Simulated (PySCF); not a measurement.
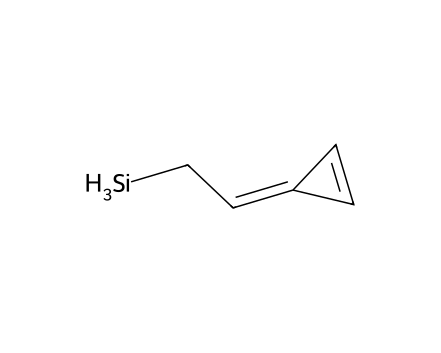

(Drawn from a calculation with PySCF.)

Skeletal drawing of a molecule.

### Write the SMILES.

[SiH3]CC=C1C=C1

### What is the molecular formula?

C5H8Si.

### An optimisation with PBE0-D3(BJ)/def2-SVP gave a structure of which point group?

C1. Other conformers may differ.

Time and hardware: the PBE0-D3(BJ)/def2-SVP geometry optimisation behind this (14 atoms in its input) needed 85 s of wall time on one thread of Intel Xeon Platinum 8175M, with a peak memory of 0.5 GiB. The host was shared with other jobs.
